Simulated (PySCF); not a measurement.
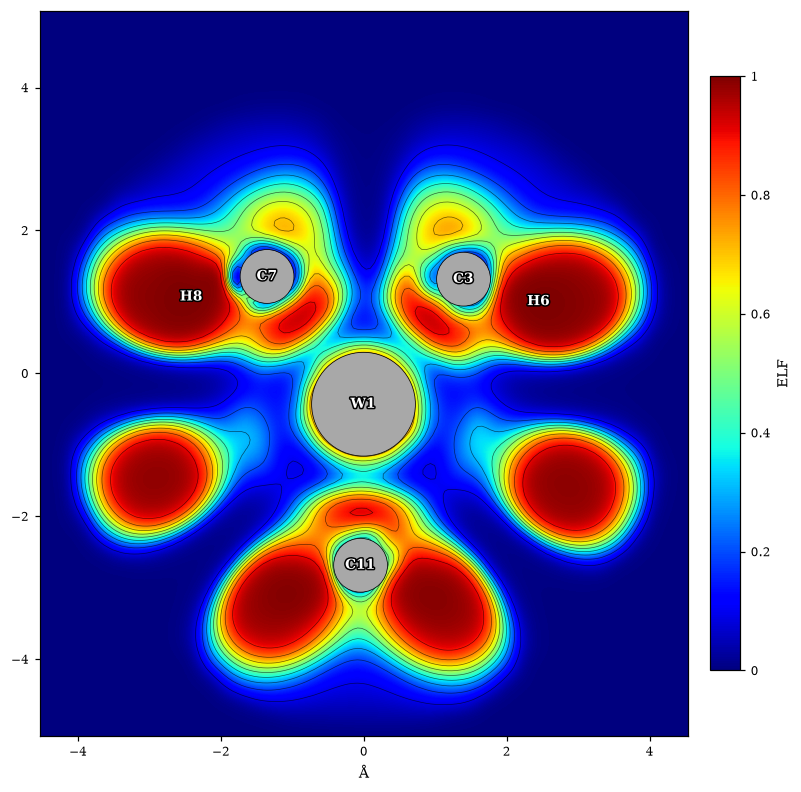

C₅H₁₅OW (charge −1). Electron localisation function on the plane of atoms C3, W1 and C7. Grey discs cover the atomic cores.

Core potentials replace the inner electrons of W.

Computed with RKS PBE, W def2-SVP with ECP60, O def2-SVP, C def2-SVP, H def2-SVP; non-relativistic Hamiltonian with scalar-relativistic core potentials where named; density fitting (PySCF 2.14.0).

```yaml
atoms:
  - { symbol: W, position_ang: [0.1396, -0.0289, 0.0805] }
  - { symbol: O, position_ang: [1.6035, -0.1330, 0.9943] }
  - { symbol: C, position_ang: [-0.9352, 1.3702, 1.4626] }
  - { symbol: H, position_ang: [-2.0214, 1.4151, 1.2218] }
  - { symbol: H, position_ang: [-0.8438, 1.0435, 2.5207] }
  - { symbol: H, position_ang: [-0.5429, 2.4082, 1.3856] }
  - { symbol: C, position_ang: [-1.0827, -1.3753, 1.3892] }
  - { symbol: H, position_ang: [-0.8116, -2.4439, 1.2454] }
  - { symbol: H, position_ang: [-0.9483, -1.1267, 2.4641] }
  - { symbol: H, position_ang: [-2.1686, -1.2837, 1.1617] }
  - { symbol: C, position_ang: [1.4587, -0.0606, -1.7573] }
  - { symbol: H, position_ang: [0.9535, 0.0003, -2.7428] }
  - { symbol: H, position_ang: [2.1739, 0.7896, -1.6842] }
  - { symbol: H, position_ang: [2.0513, -1.0031, -1.7331] }
  - { symbol: C, position_ang: [-0.3798, 1.7982, -1.1245] }
  - { symbol: H, position_ang: [-0.4587, 1.5880, -2.2135] }
  - { symbol: H, position_ang: [-1.3099, 2.3137, -0.7982] }
  - { symbol: H, position_ang: [0.4486, 2.5323, -1.0057] }
  - { symbol: C, position_ang: [-0.5987, -1.7082, -1.2246] }
  - { symbol: H, position_ang: [-0.6359, -1.4345, -2.3021] }
  - { symbol: H, position_ang: [0.1194, -2.5545, -1.1387] }
  - { symbol: H, position_ang: [-1.5947, -2.1066, -0.9302] }
```

> Read the bonding off the picture.

The plane passes through W, C and H nuclei. C–W (2.24 Å): the ELF peaks at about 0.95 in the valence shell of C, 0.7 Å from its nucleus, and is about 0.50 at the midpoint. C–H (1.11 Å): the ELF climbs to about 1 towards the hydrogen, as it does in any bond to H (an ordinary covalent bond to hydrogen).

Cost: the PySCF run behind this (22 atoms in its input) took 18 s (wall time) on 4 threads of Arm Neoverse V1. The host was shared with other jobs, which can slow a run.
